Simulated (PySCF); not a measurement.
# C7H10O: runs on many settings

Aim: see how C7H10O (`COCC1=CC=CC1`) answers to the choice of functional, basis, grid and SCF options, and what happens with inputs that are wrong on purpose.

Computed with PySCF 2.14.0, with density-fitted response routines of our own, on a single molecule, in the gas phase or a continuum. Atoms are numbered from 0 throughout.

## 1. The molecule as given

18 atoms, charge 0, multiplicity 1; geometry from: GFN2-xTB, altered.

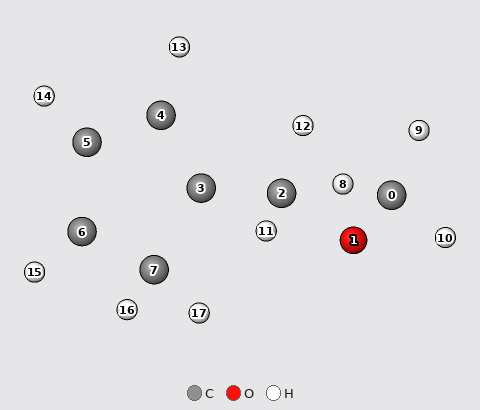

As it starts; carbon grey, oxygen red, hydrogen white, atoms numbered.

## 2. Ultraviolet spectrum: KT2/def2-SVPD

Job settings and geometry (Å):

```
{"job": {"kind": "uv", "xc": "KT2", "basis": "def2-SVPD", "nstates": 3, "ntriplets": 2, "tda": true, "scf": {"aux": "def2-universal-jfit", "max_cycle": 63}}, "charge": 0, "multiplicity": 1}
C      4.559396     0.544887     0.550551
O      3.401221    -1.836073     0.744785
C      1.709479    -2.360565    -1.264939
C     -0.603668    -0.736960    -1.211609
C     -1.413302     0.928587    -2.949791
C     -3.707742     2.125237    -2.067677
C     -4.299695     1.213847     0.219100
C     -2.384513    -0.705889     0.990806
H      3.164911     2.077187     0.560827
H      5.684799     0.687185    -1.186196
H      5.794859     0.727193     2.184836
H      1.201208    -4.350950    -1.013308
H      2.681783    -2.141147    -3.091390
H     -0.535743     1.335629    -4.738417
H     -4.725563     3.531671    -3.124883
H     -5.885662     1.723100     1.380552
H     -3.239638    -2.557701     1.303123
H     -1.418685    -0.193298     2.741201
```

With the program's defaults for keys left out, this is: TDA KT2/def2-SVPD, vertical, gas phase, core orbitals frozen in the response.

The run is started by

```bash
$ OMP_NUM_THREADS=1 python probes_run.py task.json out
```

The driver reads the jobs from task.json and runs them one after another.

Output:

```text
final grid: 143384 points
cycle   1  E = -348.4862957277  dE =  1.108e+00  |g| = 1.965e+00  |ddm| = 3.253e+00
cycle   2  E = -286.6678071998  dE =  6.182e+01  |g| = 6.871e+00  |ddm| = 7.526e+00
cycle   3  E = -333.1078925651  dE = -4.644e+01  |g| = 5.361e+00  |ddm| = 6.518e+00
cycle   4  E = -320.3248539932  dE =  1.278e+01  |g| = 5.273e+00  |ddm| = 6.368e+00
cycle   5  E = -342.8420318762  dE = -2.252e+01  |g| = 3.684e+00  |ddm| = 6.074e+00
cycle   6  E = -344.3290843888  dE = -1.487e+00  |g| = 3.357e+00  |ddm| = 3.252e+00
cycle   7  E = -346.6843515579  dE = -2.355e+00  |g| = 2.821e+00  |ddm| = 3.797e+00
cycle   8  E = -349.2336719488  dE = -2.549e+00  |g| = 1.902e+00  |ddm| = 2.016e+00
cycle   9  E = -344.1714363266  dE =  5.062e+00  |g| = 2.816e+00  |ddm| = 2.920e+00
cycle  10  E = -335.8780386771  dE =  8.293e+00  |g| = 3.573e+00  |ddm| = 3.794e+00
[... 43 cycles left out ...]
cycle  54  E = -344.9695965249  dE = -1.184e+00  |g| = 3.353e+00  |ddm| = 3.968e+00
cycle  55  E = -324.0761747179  dE =  2.089e+01  |g| = 5.765e+00  |ddm| = 6.986e+00
cycle  56  E = -335.6389158911  dE = -1.156e+01  |g| = 4.437e+00  |ddm| = 5.410e+00
cycle  57  E = -340.4128612365  dE = -4.774e+00  |g| = 3.479e+00  |ddm| = 5.616e+00
cycle  58  E = -333.3917265752  dE =  7.021e+00  |g| = 3.879e+00  |ddm| = 5.779e+00
cycle  59  E = -332.8677552868  dE =  5.240e-01  |g| = 4.596e+00  |ddm| = 5.651e+00
cycle  60  E = -347.1667736184  dE = -1.430e+01  |g| = 2.222e+00  |ddm| = 4.953e+00
cycle  61  E = -341.8633651029  dE =  5.303e+00  |g| = 3.932e+00  |ddm| = 4.426e+00
cycle  62  E = -347.7758330996  dE = -5.912e+00  |g| = 2.492e+00  |ddm| = 3.435e+00
cycle  63  E = -325.5622184829  dE =  2.221e+01  |g| = 5.157e+00  |ddm| = 5.751e+00
SCF not converged, last energy = -325.5622184829
```

Run time: 1.8 min. Hardware: 1 thread of Arm Neoverse V1, shared host; peak memory 0.5 GiB.

**What went wrong.** All coordinates were scaled by 1.89, as when Å and bohr are mixed up; on that geometry the gradient is still 5.2e+00 after 63 cycles. The remedy is to restore the coordinates. Numbers printed on the way are no properties of the molecule.

## 3. Indirect couplings: X3LYP/6-31++G**

Job settings and geometry (Å):

```
{"job": {"kind": "j", "xc": "X3LYP", "basis": "6-31++G**"}, "charge": 0, "multiplicity": 1}
C      2.412379     0.288300     0.291297
O      1.799588    -0.971467     0.394066
C      0.904486    -1.248976    -0.669280
C     -0.319401    -0.389926    -0.641063
C     -0.747779     0.491316    -1.560736
C     -1.961768     1.124464    -1.094009
C     -2.274971     0.642247     0.115926
C     -1.261647    -0.373486     0.524236
H      1.674556     1.099041     0.296734
H      3.007830     0.363590    -0.627617
H      3.066063     0.384758     1.155998
H      0.635560    -2.302090    -0.536142
H      1.418933    -1.132882    -1.635656
H     -0.283462     0.706682    -2.507099
H     -2.500298     1.868609    -1.653377
H     -3.114107     0.911693     0.730451
H     -1.714094    -1.353281     0.689483
H     -0.750627    -0.102274     1.450371
```

With the program's defaults for keys left out, this is: X3LYP/6-31++G** indirect spin-spin coupling, non-relativistic, gas phase.

Output:

```text
coarse grid: 14888 points
cycle   1  E = -347.7601018849  dE =  1.188e+00  |g| = 6.250e-01  |ddm| = 6.825e+00
cycle   2  E = -347.6618721544  dE =  9.823e-02  |g| = 9.471e-01  |ddm| = 2.061e+01
cycle   3  E = -347.8486815216  dE = -1.868e-01  |g| = 1.138e-01  |ddm| = 1.600e+01
cycle   4  E = -347.8509211072  dE = -2.240e-03  |g| = 4.616e-02  |ddm| = 7.611e-01
cycle   5  E = -347.8514255617  dE = -5.045e-04  |g| = 1.033e-02  |ddm| = 4.503e-01
cycle   6  E = -347.8514425824  dE = -1.702e-05  |g| = 6.358e-03  |ddm| = 7.084e-02
cycle   7  E = -347.8514531532  dE = -1.057e-05  |g| = 7.841e-04  |ddm| = 3.948e-02
cycle   8  E = -347.8514533013  dE = -1.480e-07  |g| = 1.705e-04  |ddm| = 8.348e-03
final grid: 143384 points
cycle   9  E = -347.7873002158  dE = -3.623e-05  |g| = 6.616e-03  |ddm| = 5.603e-01
cycle  10  E = -347.7872960271  dE =  4.189e-06  |g| = 7.921e-03  |ddm| = 7.673e-02
cycle  11  E = -347.7873119642  dE = -1.594e-05  |g| = 9.063e-04  |ddm| = 4.732e-02
cycle  12  E = -347.7873121235  dE = -1.593e-07  |g| = 2.449e-04  |ddm| = 1.181e-02
cycle  13  E = -347.7873121345  dE = -1.106e-08  |g| = 6.773e-05  |ddm| = 1.505e-03
cycle  14  E = -347.7873121354  dE = -8.647e-10  |g| = 3.017e-05  |ddm| = 7.229e-04
converged SCF energy = -347.7873121354

Indirect spin-spin couplings (Hz)
  i      j    bonds     total        FC       PSO       DSO        SD
  0 C    1 O    1     11.030    11.452    -0.303    -0.119         -
  0 C    2 C    2     -2.750    -2.499    -0.226    -0.025         -
  0 C    3 C    3      0.803     0.796    -0.030     0.037         -
  0 C    8 H    1    152.292   151.239     0.210     0.843         -
  0 C    9 H    1    152.496   151.430     0.262     0.805         -
  0 C   10 H    1    158.491   157.490     0.244     0.756         -
  0 C   11 H    3      8.203     8.451     0.363    -0.612         -
  0 C   12 H    3      3.009     2.957     0.026     0.026         -
  1 O    2 C    1     12.347    12.931    -0.443    -0.141         -
  1 O    3 C    2      0.318    -0.067     0.412    -0.027         -
  1 O    4 C    3     -1.753    -1.849     0.072     0.025         -
  1 O    5 C    4      0.849     0.850    -0.029     0.029         -
  1 O    6 C    4     -1.218    -1.265     0.025     0.022         -
  1 O    7 C    3     -0.071    -0.133     0.077    -0.015         -
  1 O    8 H    2     -2.684    -2.187    -0.610     0.113         -
  1 O    9 H    2     -2.621    -2.147    -0.604     0.130         -
  1 O   10 H    2    -10.935   -10.362    -0.646     0.074         -
  1 O   11 H    2    -10.850   -10.316    -0.548     0.014         -
  1 O   12 H    2     -2.325    -1.860    -0.552     0.087         -
  1 O   13 H    4      0.843     0.787    -0.049     0.104         -
  1 O   14 H    5     -0.241    -0.274    -0.107     0.140         -
  1 O   15 H    5      0.591     0.544    -0.068     0.115         -
  1 O   17 H    4     -0.365    -0.333     0.124    -0.156         -
  2 C    3 C    1     63.550    64.461    -1.215     0.304         -
  2 C    4 C    2      1.485     1.618    -0.134     0.000         -
  2 C    5 C    3      4.519     4.546     0.035    -0.062         -
  2 C    6 C    3      1.782     1.788     0.054    -0.059         -
  2 C    7 C    2      1.965     2.059    -0.119     0.025         -
  2 C    8 H    3      1.419     1.454    -0.055     0.019         -
  2 C    9 H    3      2.126     2.119    -0.008     0.015         -
  2 C   10 H    3      9.986    10.234     0.334    -0.582         -
  2 C   11 H    1    166.699   165.598     0.054     1.047         -
  2 C   12 H    1    157.745   156.593     0.067     1.085         -
  2 C   13 H    3      2.698     2.714    -0.045     0.028         -
  2 C   14 H    4      0.306     0.403     0.211    -0.308         -
  2 C   15 H    4      0.673     0.767     0.220    -0.314         -
  2 C   16 H    3      0.779     0.779    -0.044     0.044         -
  2 C   17 H    3      0.289     0.305    -0.044     0.027         -
  3 C    4 C    1     89.713    97.338    -7.895     0.269         -
  3 C    5 C    2      0.603     0.652    -0.069     0.020         -
  3 C    6 C    2      8.533     8.917    -0.424     0.040         -
  3 C    7 C    1     56.632    58.127    -1.784     0.289         -
  3 C    8 H    4      0.580     0.297    -0.211     0.493         -
  3 C    9 H    4      0.502     0.503     0.033    -0.035         -
  3 C   10 H    4     -0.168    -0.108     0.186    -0.246         -
  3 C   11 H    2     -7.208    -7.121    -0.156     0.070         -
  3 C   12 H    2     -0.579    -0.326    -0.326     0.074         -
  3 C   13 H    2      0.054     1.686    -1.277    -0.355         -
  3 C   14 H    3      6.635     6.962     0.177    -0.504         -
  3 C   15 H    3      2.573     2.819     0.211    -0.457         -
  3 C   16 H    2     -3.618    -3.572    -0.076     0.031         -
  3 C   17 H    2     -4.058    -4.053    -0.058     0.054         -
  4 C    5 C    1     74.205    76.613    -2.653     0.244         -
  4 C    6 C    2      0.133     0.173    -0.038    -0.002         -
  4 C    7 C    2      4.411     4.637    -0.238     0.012         -
  4 C    8 H    5      0.331     0.180    -0.140     0.292         -
  4 C   11 H    3      6.860     6.972     0.199    -0.311         -
  4 C   12 H    3      2.614     2.793    -0.327     0.148         -
  4 C   13 H    1    171.205   170.198     0.052     0.956         -
  4 C   14 H    2      3.728     4.327    -0.278    -0.320         -
  4 C   15 H    3      8.557     8.889     0.221    -0.553         -
  4 C   16 H    3      4.164     4.423     0.107    -0.367         -
  4 C   17 H    3      4.420     4.684     0.093    -0.357         -
  5 C    6 C    1     90.205    97.837    -7.839     0.207         -
  5 C    7 C    2      3.356     3.633    -0.279     0.002         -
  5 C   11 H    4     -2.041    -1.913     0.156    -0.284         -
  5 C   12 H    4     -0.445    -0.356     0.146    -0.235         -
  5 C   13 H    2      3.823     4.417    -0.275    -0.319         -
  5 C   14 H    1    169.307   168.312     0.124     0.871         -
  5 C   15 H    2      0.425     2.019    -1.074    -0.519         -
  5 C   16 H    3      5.694     5.980     0.098    -0.384         -
  5 C   17 H    3      5.842     6.122     0.097    -0.378         -
  6 C    7 C    1     60.040    61.362    -1.561     0.239         -
  6 C   11 H    4      2.335     2.389     0.176    -0.230         -
  6 C   12 H    4      0.216     0.353     0.175    -0.312         -
  6 C   13 H    3      7.339     7.672     0.231    -0.564         -
  6 C   14 H    2     -0.368     1.237    -1.085    -0.521         -
  6 C   15 H    1    176.888   175.994     0.043     0.851         -
  6 C   16 H    2     -4.550    -4.470     0.024    -0.104         -
  6 C   17 H    2     -4.484    -4.416     0.029    -0.097         -
  7 C   11 H    3      1.217     1.166    -0.014     0.065         -
  7 C   12 H    3      4.487     4.617     0.247    -0.377         -
  7 C   13 H    3      6.801     7.048     0.274    -0.520         -
  7 C   14 H    3      7.242     7.495     0.279    -0.532         -
  7 C   15 H    2      6.181     6.499    -0.020    -0.299         -
  7 C   16 H    1    148.344   146.530     0.820     0.995         -
  7 C   17 H    1    149.735   147.965     0.753     1.016         -
  8 H    9 H    2    -10.157    -9.638     1.655    -2.174         -
  8 H   10 H    2    -12.497   -11.861     1.787    -2.422         -
  8 H   11 H    4     -1.210    -0.557     1.341    -1.994         -
  8 H   12 H    4      0.655     0.799     0.292    -0.436         -
  8 H   13 H    6      0.247     0.121    -0.339     0.465         -
  8 H   16 H    6     -0.202     0.029     0.556    -0.787         -
  8 H   17 H    6      0.552     0.085    -1.155     1.622         -
  9 H   10 H    2    -12.795   -12.123     1.863    -2.534         -
  9 H   11 H    4     -0.784    -0.245     1.151    -1.690         -
  9 H   12 H    4      0.813     0.286    -1.162     1.690         -
  9 H   13 H    6      0.159     0.028    -0.317     0.448         -
  9 H   14 H    7     -0.178     0.011     0.410    -0.599         -
  9 H   15 H    7     -0.269     0.016     0.625    -0.910         -
  9 H   16 H    6     -0.314     0.038     0.851    -1.204         -
  9 H   17 H    6     -0.251     0.013     0.583    -0.847         -
 10 H   11 H    4     -0.222     0.369     1.428    -2.018         -
 10 H   12 H    4     -0.927    -0.333     1.226    -1.820         -
 10 H   13 H    6     -0.209     0.088     0.644    -0.940         -
 10 H   14 H    7     -0.267    -0.005     0.558    -0.819         -
 10 H   15 H    7     -0.197     0.017     0.479    -0.693         -
 10 H   16 H    6     -0.208     0.069     0.657    -0.933         -
 11 H   12 H    2    -13.385   -12.963     1.452    -1.874         -
 11 H   13 H    4     -2.151    -1.794     0.778    -1.135         -
 11 H   14 H    5      0.335     0.748     0.840    -1.253         -
 11 H   15 H    5     -1.427    -1.121     0.748    -1.055         -
 12 H   13 H    4      0.217    -0.189    -0.970     1.375         -
 12 H   14 H    5     -0.301    -0.004     0.656    -0.953         -
 12 H   15 H    5      0.344     0.782     0.917    -1.355         -
 12 H   16 H    4     -0.662    -0.227     0.931    -1.365         -
 12 H   17 H    4     -0.955    -0.449     1.065    -1.571         -
 13 H   14 H    3      2.460     2.662     0.511    -0.712         -
 13 H   16 H    4     -2.045    -1.364     1.218    -1.898         -
 13 H   17 H    4     -2.162    -1.480     1.209    -1.892         -
 14 H   15 H    3      5.653     6.238     0.537    -1.122         -
 14 H   16 H    4     -2.548    -1.863     1.210    -1.895         -
 14 H   17 H    4     -2.490    -1.814     1.194    -1.870         -
 15 H   16 H    3      1.633     1.885     0.616    -0.867         -
 15 H   17 H    3      1.702     1.940     0.591    -0.829         -
 16 H   17 H    2    -25.304   -25.106     1.642    -1.840         -
```

Run time: 42 s. Hardware: 1 thread of Arm Neoverse V1, shared host; peak memory 0.92 GiB.

This basis has no tight s functions, so the Fermi-contact terms are rough.

Couplings of 1 Hz or more, nine at most for each number of bonds, with means over like pairs (isotopes 13C, 1H, 17O):

| pair | bonds | J (Hz) | Fermi contact (Hz) | dihedral (°) |
| --- | --- | --- | --- | --- |
| C6–H15 | 1 | 176.9 | 176.0 | – |
| C4–H13 | 1 | 171.2 | 170.2 | – |
| C5–H14 | 1 | 169.3 | 168.3 | – |
| C2–H11 | 1 | 162.2 | 161.1 | – |
| C0–H8 | 1 | 154.4 | 153.4 | – |
| C7–H16 | 1 | 149.0 | 147.2 | – |
| C5–C6 | 1 | 90.2 | 97.8 | – |
| C3–C4 | 1 | 89.7 | 97.3 | – |
| C4–C5 | 1 | 74.2 | 76.6 | – |
| H16–H17 | 2 | -25.3 | -25.1 | – |
| H11–H12 | 2 | -13.4 | -13.0 | – |
| H8–H9 | 2 | -11.8 | -11.2 | – |
| C3–C6 | 2 | 8.5 | 8.9 | – |
| O1–H11 | 2 | -6.6 | -6.1 | – |
| C7–H15 | 2 | 6.2 | 6.5 | – |
| O1–H8 | 2 | -5.4 | -4.9 | – |
| C6–H16 | 2 | -4.5 | -4.4 | – |
| C4–C7 | 2 | 4.4 | 4.6 | – |
| C4–H15 | 3 | 8.6 | 8.9 | 180 |
| C6–H13 | 3 | 7.3 | 7.7 | -180 |
| C7–H14 | 3 | 7.2 | 7.5 | -180 |
| C7–H13 | 3 | 6.8 | 7.0 | -180 |
| C3–H14 | 3 | 6.6 | 7.0 | -180 |
| C5–H16 | 3 | 5.8 | 6.1 | -120 |
| H14–H15 | 3 | 5.7 | 6.2 | 0 |
| C0–H11 | 3 | 5.6 | 5.7 | – |
| C4–H11 | 3 | 4.7 | 4.9 | – |
| H14–H16 | 4 | -2.5 | -1.8 | – |
| H13–H16 | 4 | -2.1 | -1.4 | – |
| C6–H11 | 4 | 1.3 | 1.4 | – |
| C5–H11 | 4 | -1.2 | -1.1 | – |
| O1–C6 | 4 | -1.2 | -1.3 | – |

The spin-dipole term was not solved, so all couplings lack that part.

The response was solved for the nuclei of C, H alone, so couplings that need other nuclei can be missing.

Quadrupole couplings from the field gradients of the same density:

| atom | isotope | eQq/h (MHz) | η |
| --- | --- | --- | --- |
| O1 | 17O | 10.8 | 0.97 |

## 4. Shielding tensors: OPBE/def2-SVP

Same as in step 3 but for these lines:

```diff
@@ -1,2 +1,2 @@
-{"job": {"kind": "j", "xc": "X3LYP", "basis": "6-31++G**"}, "charge": 0, "multiplicity": 1}
+{"job": {"kind": "nmr", "xc": "OPBE", "basis": "def2-SVP", "pop": false}, "charge": 0, "multiplicity": 1}
 C      2.412379     0.288300     0.291297
```

Method: GIAO OPBE/def2-SVP NMR shielding, non-relativistic, gas phase.

Output:

```text
coarse grid: 14888 points
cycle   1  E = -347.3972959633  dE =  8.652e-01  |g| = 6.475e-01  |ddm| = 4.600e+00
cycle   2  E = -347.2336455263  dE =  1.637e-01  |g| = 1.091e+00  |ddm| = 2.290e+00
cycle   3  E = -347.4960429433  dE = -2.624e-01  |g| = 1.595e-01  |ddm| = 1.574e+00
cycle   4  E = -347.5009246845  dE = -4.882e-03  |g| = 5.815e-02  |ddm| = 2.394e-01
cycle   5  E = -347.5016491904  dE = -7.245e-04  |g| = 1.825e-02  |ddm| = 8.859e-02
cycle   6  E = -347.5016920870  dE = -4.290e-05  |g| = 1.334e-02  |ddm| = 3.562e-02
cycle   7  E = -347.5017403369  dE = -4.825e-05  |g| = 1.786e-03  |ddm| = 1.623e-02
cycle   8  E = -347.5017410831  dE = -7.462e-07  |g| = 4.976e-04  |ddm| = 2.532e-03
final grid: 143384 points
cycle   9  E = -347.5383209895  dE = -9.519e-06  |g| = 2.540e-02  |ddm| = 8.701e-02
cycle  10  E = -347.5379809039  dE =  3.401e-04  |g| = 4.874e-02  |ddm| = 6.860e-02
cycle  11  E = -347.5384466730  dE = -4.658e-04  |g| = 3.734e-03  |ddm| = 4.855e-02
cycle  12  E = -347.5384502194  dE = -3.546e-06  |g| = 9.591e-04  |ddm| = 5.522e-03
cycle  13  E = -347.5384504078  dE = -1.884e-07  |g| = 4.748e-04  |ddm| = 1.591e-03
cycle  14  E = -347.5384504702  dE = -6.238e-08  |g| = 5.047e-05  |ddm| = 5.722e-04
cycle  15  E = -347.5384504706  dE = -3.654e-10  |g| = 3.287e-05  |ddm| = 1.004e-04
cycle  16  E = -347.5384504708  dE = -2.454e-10  |g| = 1.374e-05  |ddm| = 5.342e-05
converged SCF energy = -347.5384504708

GIAO shielding tensors (ppm)
atom      isotropic    diamagn.    paramagn.     s11        s22        s33       span
  0 C      140.854     245.339    -104.485    109.356    123.900    189.305     79.948
  1 O      298.556     394.325     -95.769    250.394    305.272    340.000     89.606
  2 C      126.056     243.933    -117.876     97.990    115.102    165.077     67.087
  3 C       53.937     264.982    -211.045    -22.076     30.652    153.235    175.311
  4 C       66.515     250.745    -184.230    -17.048     66.986    149.607    166.654
  5 C       68.748     250.537    -181.789    -17.632     67.882    155.994    173.626
  6 C       64.930     252.500    -187.570    -24.886     57.312    162.365    187.251
  7 C      152.779     252.148     -99.369    139.098    151.675    167.564     28.466
  8 H       28.614      33.112      -4.498     24.408     28.663     32.772      8.365
  9 H       29.027      29.594      -0.566     25.693     26.274     35.115      9.422
 10 H       28.443      29.309      -0.866     24.697     26.123     34.508      9.811
 11 H       27.112      29.224      -2.112     23.642     26.424     31.271      7.630
 12 H       27.813      30.785      -2.972     23.214     28.266     31.958      8.743
 13 H       25.288      34.284      -8.996     23.321     24.304     28.239      4.918
 14 H       25.325      30.905      -5.579     23.997     24.642     27.337      3.340
 15 H       25.254      30.931      -5.676     24.326     24.955     26.482      2.155
 16 H       28.998      29.568      -0.570     24.151     27.869     34.973     10.822
 17 H       28.522      32.573      -4.051     23.322     28.971     33.274      9.952
```

It took 31 s on 1 thread of Arm Neoverse V1, shared host; peak memory 0.62 GiB.

The references, computed at this level on geometries of the same kind, shield at (ppm): 1H TMS 31.78, 13C TMS 195.4, 17O H2O 340.6. Their shielding less the atom's gives the shift. The references are single molecules in the gas phase, so shifts against H2O, NH3, PH3, H3PO4 or CFCl3 are not on the usual liquid scales and can be off by tens of ppm. Atoms listed in one row are averaged.

| atoms | environment | σ (ppm) | δ (ppm) |
| --- | --- | --- | --- |
| C3 | fully substituted alkene carbon | 53.9 | 141.5 |
| C6 | alkene CH | 64.9 | 130.5 |
| C4 | alkene CH | 66.5 | 128.9 |
| C5 | alkene CH | 68.7 | 126.7 |
| C2 | allylic sp3 CH2 bonded to O | 126.1 | 69.4 |
| C0 | methyl carbon bonded to O | 140.9 | 54.6 |
| C7 | allylic sp3 CH2 | 152.8 | 42.7 |
| H15 | hydrogen on an alkene CH | 25.25 | 6.52 |
| H13 | hydrogen on an alkene CH | 25.29 | 6.49 |
| H14 | hydrogen on an alkene CH | 25.33 | 6.45 |
| H11, H12 | hydrogen on an allylic sp3 CH2 bonded to O | 27.46 | 4.32 |
| H8, H9, H10 | hydrogen on a methyl carbon bonded to O | 28.69 | 3.08 |
| H16, H17 | hydrogen on an allylic sp3 CH2 | 28.76 | 3.02 |
| O1 | ether oxygen | 298.6 | 42.0 |

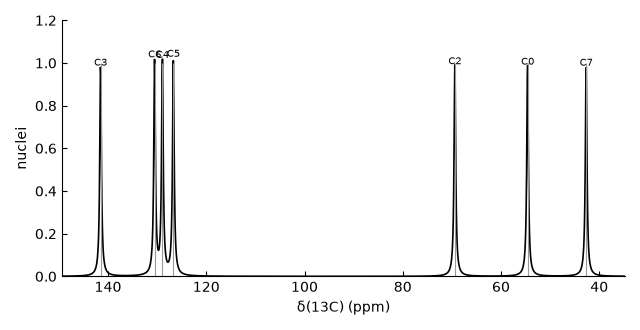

13C lines at the computed shifts, without couplings. Lines are broadened to a width of 0.40 ppm (Lorentzian).

Ring of atoms C3, C4, C5, C6, C7: NICS(0) -2.3, NICS(1) -5.0, NICS(1)zz -10.5 ppm (means of both faces).

[end of part 1 of 2]
